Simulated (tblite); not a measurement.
**Geometry relaxation of C5H13NSi2 (part 1 of 2)**

C5H13NSi2, computed with GFN2-xTB geometry optimisation, gas phase (tblite 0.8.0).

It belongs to a series of runs on one base structure; here: H on Si replaced by NHCH3.

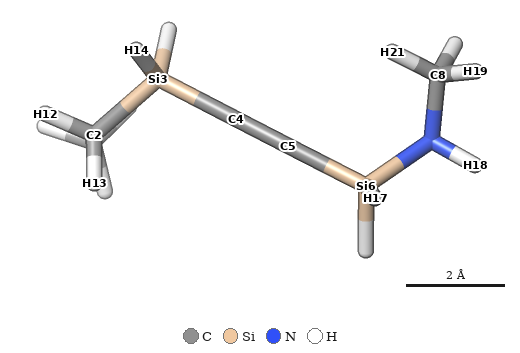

The input geometry (stick view, seen at a tilt; atoms are numbered from 1 in the order of the input). Bond lengths as drawn: C–C 1.21 to 1.51 Å, C–H 1.09 to 1.13 Å, C–N 1.44 Å, C–Si 1.82 to 1.85 Å, H–N 1.05 Å, H–Si 1.46 to 1.48 Å and N–Si 1.77 Å.

### Input
```
{"job": {"kind": "relax", "xc": "GFN2-xTB", "basis": "xTB"}, "charge": 0, "multiplicity": 1}
C     -3.677900    -0.237300    -1.017500
C     -3.302100    -0.444100     0.430700
Si    -1.918400     0.654500     0.990800
C     -0.275900    -0.050700     0.650400
C      0.819600    -0.520400     0.439400
Si     2.462700    -1.213000     0.078200
N      3.564600    -0.027300    -0.629400
C      3.758500     1.179500     0.131000
H     -4.752900     0.078500    -1.086400
H     -3.088500     0.626400    -1.362600
H     -3.487500    -1.108800    -1.643300
H     -4.219100    -0.190900     1.036700
H     -3.134200    -1.529300     0.646000
H     -2.070300     0.880500     2.439800
H     -2.001100     1.890000     0.209400
H      2.348800    -2.340000    -0.870500
H      2.997400    -1.784800     1.333300
H      4.503800    -0.480300    -0.732200
H      4.686300     1.144400     0.698100
H      3.860600     2.024900    -0.595900
H      2.916400     1.464900     0.794500
```

The first line tells a small driver script what to run in tblite; the rest is the geometry in Å.

Launched with:
```bash
OMP_NUM_THREADS=1 python <driver script> task.json out
```

### Output
```
step      E/eV     max force
  0    -643.04764    2.408
  1    -643.22926    1.974
  2    -643.22223    3.439
  3    -643.31132    0.582
  4    -643.34639    0.570
  5    -643.38725    0.895
  6    -643.41473    0.608
  7    -643.43676    0.304
  8    -643.45539    0.333
  9    -643.47245    0.445
 10    -643.48647    0.332
 11    -643.49638    0.215
 12    -643.50328    0.186
 13    -643.50860    0.208
 14    -643.51347    0.201
 15    -643.51743    0.151
 16    -643.52002    0.121
 17    -643.52177    0.103
 18    -643.52371    0.143
 19    -643.52614    0.138
 20    -643.52867    0.116
 21    -643.53001    0.101
 22    -643.53116    0.090
 23    -643.53209    0.079
 24    -643.53306    0.068
 25    -643.53406    0.076
 26    -643.53516    0.080
 27    -643.53623    0.084
 28    -643.53712    0.061
 29    -643.53777    0.051
 30    -643.53831    0.055
 31    -643.53898    0.075
 32    -643.53993    0.104
 33    -643.54118    0.101
 34    -643.54262    0.100
 35    -643.54426    0.113
 36    -643.54633    0.121
 37    -643.54920    0.198
 38    -643.55331    0.234
 39    -643.55863    0.207
 40    -643.56422    0.150
 41    -643.56880    0.182
 42    -643.56934    0.368
 43    -643.57665    0.190
 44    -643.58101    0.133
 45    -643.58761    0.162
 46    -643.59275    0.151
 47    -643.59836    0.180
 48    -643.60643    0.182
 49    -643.61308    0.224
 50    -643.61695    0.255
 51    -643.62296    0.128
 52    -643.62638    0.118
 53    -643.62986    0.112
 54    -643.63375    0.139
 55    -643.63876    0.162
 56    -643.64311    0.117
 57    -643.64616    0.108
 58    -643.64860    0.137
 59    -643.65094    0.128
 60    -643.65469    0.122
 61    -643.65833    0.094
 62    -643.66073    0.095
 63    -643.66177    0.105
 64    -643.66403    0.092
 65    -643.66574    0.090
 66    -643.66708    0.085
 67    -643.66778    0.065
 68    -643.66838    0.062
 69    -643.66902    0.057
 70    -643.66973    0.058
 71    -643.67037    0.050
 72    -643.67085    0.039
 73    -643.67121    0.039
 74    -643.67155    0.045
 75    -643.67191    0.047
 76    -643.67227    0.041
 77    -643.67265    0.042
 78    -643.67306    0.048
 79    -643.67349    0.042
 80    -643.67394    0.043
 81    -643.67438    0.044
 82    -643.67480    0.043
 83    -643.67521    0.041
 84    -643.67562    0.045
 85    -643.67606    0.055
 86    -643.67656    0.050
 87    -643.67706    0.047
 88    -643.67743    0.046
 89    -643.67763    0.038
 90    -643.67776    0.029
 91    -643.67792    0.034
 92    -643.67816    0.038
 93    -643.67844    0.042
 94    -643.67868    0.038
 95    -643.67885    0.027
 96    -643.67901    0.033
 97    -643.67918    0.037
 98    -643.67939    0.033
 99    -643.67964    0.036
100    -643.67994    0.042
101    -643.68025    0.041
102    -643.68054    0.035
103    -643.68081    0.030
104    -643.68111    0.032
105    -643.68146    0.039
106    -643.68181    0.041
107    -643.68206    0.049
108    -643.68223    0.059
109    -643.68236    0.052
110    -643.68254    0.026
111    -643.68273    0.033
112    -643.68281    0.017
113    -643.68286    0.018
114    -643.68292    0.022
115    -643.68300    0.029
116    -643.68307    0.019
117    -643.68313    0.018
118    -643.68318    0.017
119    -643.68324    0.029
120    -643.68331    0.031
121    -643.68337    0.020
122    -643.68340    0.013
123    -643.68343    0.015
124    -643.68348    0.024
125    -643.68355    0.030
126    -643.68366    0.028
127    -643.68376    0.024
128    -643.68384    0.016
129    -643.68390    0.018
130    -643.68398    0.022
131    -643.68410    0.029
132    -643.68428    0.031
133    -643.68444    0.025
134    -643.68454    0.018
135    -643.68460    0.016
136    -643.68465    0.017
137    -643.68471    0.018
138    -643.68476    0.017
139    -643.68481    0.016
140    -643.68486    0.019
141    -643.68491    0.018
142    -643.68496    0.020
143    -643.68500    0.015
144    -643.68502    0.010
145    -643.68504    0.011
146    -643.68507    0.018
147    -643.68511    0.023
148    -643.68516    0.020
149    -643.68520    0.011
150    -643.68523    0.011
151    -643.68526    0.018
152    -643.68530    0.019
153    -643.68535    0.015
154    -643.68539    0.015
155    -643.68543    0.017
156    -643.68549    0.020
157    -643.68556    0.022
158    -643.68564    0.019
159    -643.68570    0.016
160    -643.68575    0.014
161    -643.68581    0.018
162    -643.68588    0.026
163    -643.68597    0.033
164    -643.68608    0.028
165    -643.68618    0.022
166    -643.68625    0.018
167    -643.68631    0.026
168    -643.68637    0.023
169    -643.68643    0.012
170    -643.68646    0.011
171    -643.68648    0.010
```

### Trajectory as extended XYZ (Å, eV, eV/Å), 11 of the 172 frames kept, from step=0 to step=171
```
21
Properties=species:S:1:pos:R:3:forces:R:3 step=0 energy=-643.04764
C    -3.6779   -0.2373   -1.0175   -0.5980   0.9860  -0.4860
C    -3.3021   -0.4441    0.4307   -1.6990  -1.4100   0.9620
Si   -1.9184    0.6545    0.9908    0.1050   0.7440   0.7510
C    -0.2759   -0.0507    0.6504    0.6090  -0.3270  -0.0860
C     0.8196   -0.5204    0.4394   -0.4550   0.4060   0.0060
Si    2.4627   -1.2130    0.0782    1.0810  -0.5970  -0.4570
N     3.5646   -0.0273   -0.6294    0.3450  -1.5840   0.7320
C     3.7585    1.1795    0.1310   -0.0220   1.5280  -0.4480
H    -4.7529    0.0785   -1.0864    0.8980  -0.5330  -0.2140
H    -3.0885    0.6264   -1.3626   -0.3170  -0.4770  -0.5210
H    -3.4875   -1.1088   -1.6433   -0.0860   0.2520   0.0540
H    -4.2191   -0.1909    1.0367    0.8360  -0.2480  -0.2640
H    -3.1342   -1.5293    0.6460    0.0120   0.7860  -0.1390
H    -2.0703    0.8805    2.4398    0.1010   0.0520  -0.0560
H    -2.0011    1.8900    0.2094    0.0120   0.2320   0.0610
H     2.3488   -2.3400   -0.8705    0.0430   0.2800  -0.0240
H     2.9974   -1.7848    1.3333   -0.0900   0.0840   0.0860
H     4.5038   -0.4803   -0.7322   -1.1530   0.5750  -0.3200
H     4.6863    1.1444    0.6981   -0.0620   0.0860   0.3220
H     3.8606    2.0249   -0.5959    0.0120  -0.3550   0.3960
H     2.9164    1.4649    0.7945    0.4280  -0.4810  -0.3560
21
Properties=species:S:1:pos:R:3:forces:R:3 step=17 energy=-643.52177
C    -3.7084   -0.2258   -1.0430    0.0320  -0.0380  -0.0040
C    -3.3431   -0.4207    0.4385    0.0420   0.0520  -0.0790
Si   -1.9015    0.6876    1.0347   -0.0930   0.0420   0.0010
C    -0.2509   -0.0624    0.6629    0.0680  -0.0210  -0.0360
C     0.8512   -0.5100    0.4285   -0.0790   0.0280   0.0360
Si    2.5087   -1.2931    0.1472    0.0340  -0.0700  -0.0160
N     3.5928   -0.1029   -0.4458    0.0080   0.0530  -0.0710
C     3.7821    1.2001    0.1387   -0.0320  -0.0190   0.0410
H    -4.7673   -0.0045   -1.1684    0.0200  -0.0270   0.0490
H    -3.1505    0.5918   -1.4956   -0.0100  -0.0180  -0.0070
H    -3.4918   -1.1276   -1.6109    0.0290   0.0270  -0.0370
H    -4.2231   -0.2127    1.0503    0.0620  -0.0150   0.0270
H    -3.0933   -1.4700    0.6064   -0.0390   0.0410   0.0660
H    -1.9923    0.9082    2.4868    0.0080  -0.0580  -0.0080
H    -1.9857    1.9777    0.3340    0.0150   0.0260   0.0000
H     2.4332   -2.2843   -0.9260    0.0140  -0.0500  -0.0110
H     2.9005   -1.8909    1.4379   -0.0100  -0.0200   0.0150
H     4.3762   -0.3803   -1.0185   -0.0810  -0.0140   0.0400
H     4.6595    1.2428    0.7966   -0.0020   0.0090  -0.0590
H     3.8907    1.9532   -0.6474    0.0410   0.0080   0.0620
H     2.9042    1.4405    0.7338   -0.0260   0.0620  -0.0110
21
Properties=species:S:1:pos:R:3:forces:R:3 step=34 energy=-643.54262
C    -3.6833   -0.2423   -1.0557    0.0240  -0.0350   0.0520
C    -3.3182   -0.3831    0.4280    0.0320   0.0090   0.0460
Si   -1.8837    0.7223    1.0294   -0.0150   0.0480   0.0270
C    -0.2458   -0.0378    0.6302    0.0290  -0.0390  -0.0060
C     0.8349   -0.5428    0.4180   -0.0300   0.0070   0.0390
Si    2.4941   -1.3229    0.1504    0.0660   0.0350  -0.0380
N     3.5061   -0.0802   -0.4749    0.0290   0.0520  -0.0280
C     3.7435    1.2013    0.1452    0.0000  -0.0200   0.0190
H    -4.7575   -0.1113   -1.1785    0.0390   0.0050  -0.0310
H    -3.1831    0.6088   -1.5153   -0.0640  -0.0360  -0.0170
H    -3.3953   -1.1386   -1.6008    0.0440   0.0680  -0.0590
H    -4.1899   -0.1530    1.0417   -0.0470   0.0230  -0.0080
H    -3.0775   -1.4251    0.6386   -0.0150  -0.0330   0.0420
H    -1.9642    0.8471    2.4964    0.0100   0.0080  -0.0560
H    -1.9666    2.0429    0.3850    0.0000  -0.0260   0.0220
H     2.4686   -2.3323   -0.9109   -0.0140  -0.0020   0.0030
H     2.9161   -1.9146    1.4366   -0.0290   0.0240  -0.0080
H     4.2932   -0.3546   -1.0419   -0.0090  -0.0470  -0.0310
H     4.6093    1.1789    0.8193   -0.0400   0.0280   0.0130
H     3.9255    1.9633   -0.6191   -0.0110  -0.0430   0.0280
H     2.8650    1.4907    0.7188    0.0000  -0.0280  -0.0120
21
Properties=species:S:1:pos:R:3:forces:R:3 step=51 energy=-643.62296
C    -3.5236   -0.2938   -1.0419   -0.0160   0.0230  -0.0440
C    -3.3286   -0.2883    0.4709    0.0290   0.0380  -0.0810
Si   -1.8416    0.7376    1.0641    0.0190   0.1070   0.0670
C    -0.2465   -0.0734    0.6102   -0.0080   0.0390  -0.0180
C     0.8306   -0.5701    0.3680   -0.0770  -0.0880   0.0270
Si    2.4867   -1.3453    0.0786   -0.0180   0.0210  -0.0390
N     3.4105   -0.0672   -0.6095   -0.0120   0.0410   0.0080
C     3.6197    1.1393    0.1581    0.0320  -0.0140  -0.0210
H    -4.5177   -0.6594   -1.2972    0.0090  -0.0400  -0.0260
H    -3.4246    0.7142   -1.4380   -0.0370   0.0240  -0.0580
H    -2.7942   -0.9252   -1.5468    0.0510   0.0340   0.1090
H    -4.2234    0.1398    0.9258   -0.0500  -0.0600   0.0590
H    -3.2433   -1.3141    0.8281   -0.0690  -0.0400   0.0380
H    -1.8670    0.8366    2.5315   -0.0250  -0.0150   0.0210
H    -1.9128    2.0890    0.4849    0.0310  -0.0390  -0.0320
H     2.4436   -2.4081   -0.9261    0.0360   0.0130   0.0380
H     2.9571   -1.7815    1.4086    0.0070  -0.1080  -0.0570
H     4.1860   -0.2886   -1.2140    0.0410   0.0260   0.0540
H     4.3446    0.9909    0.9698   -0.0420   0.0820  -0.0150
H     3.9733    1.9530   -0.4759    0.0090  -0.0390  -0.0580
H     2.6622    1.4317    0.5913    0.0900  -0.0040   0.0290
21
Properties=species:S:1:pos:R:3:forces:R:3 step=68 energy=-643.66838
C    -3.4800   -0.2899   -1.0266    0.0150  -0.0010   0.0040
C    -3.3736   -0.2537    0.4928   -0.0010  -0.0050  -0.0110
Si   -1.8617    0.7378    1.0940    0.0050  -0.0090   0.0010
C    -0.2815   -0.1216    0.6494    0.0050   0.0340  -0.0060
C     0.7908   -0.6197    0.3833   -0.0200  -0.0080   0.0030
Si    2.4607   -1.3589    0.0525   -0.0200   0.0170   0.0130
N     3.4184   -0.0712   -0.5720   -0.0040   0.0090   0.0290
C     3.6277    1.1672    0.1409   -0.0140   0.0040   0.0020
H    -4.3571   -0.8487   -1.3494   -0.0130  -0.0220   0.0060
H    -3.5564    0.7190   -1.4258   -0.0060   0.0140  -0.0290
H    -2.5982   -0.7580   -1.4559    0.0340  -0.0270  -0.0440
H    -4.2871    0.1859    0.8984    0.0060   0.0290   0.0310
H    -3.3318   -1.2747    0.8760    0.0210  -0.0210  -0.0060
H    -1.9125    0.8610    2.5573    0.0030   0.0140   0.0190
H    -1.8630    2.0604    0.4498    0.0110  -0.0030   0.0240
H     2.4600   -2.3747   -1.0019   -0.0300   0.0310  -0.0130
H     2.9140   -1.9298    1.3361    0.0040  -0.0100   0.0050
H     4.2113   -0.3150   -1.1452    0.0240   0.0100   0.0180
H     4.3629    1.0764    0.9517   -0.0010  -0.0170  -0.0460
H     3.9678    1.9469   -0.5442   -0.0180  -0.0320   0.0030
H     2.6804    1.4782    0.5795    0.0000  -0.0070  -0.0050
```

The GFN2-xTB geometry optimisation behind this (21 atoms in its input) needed 2.6 s on one thread of Arm Neoverse N1, with a peak memory of 0.18 GiB. The host was shared with other jobs.
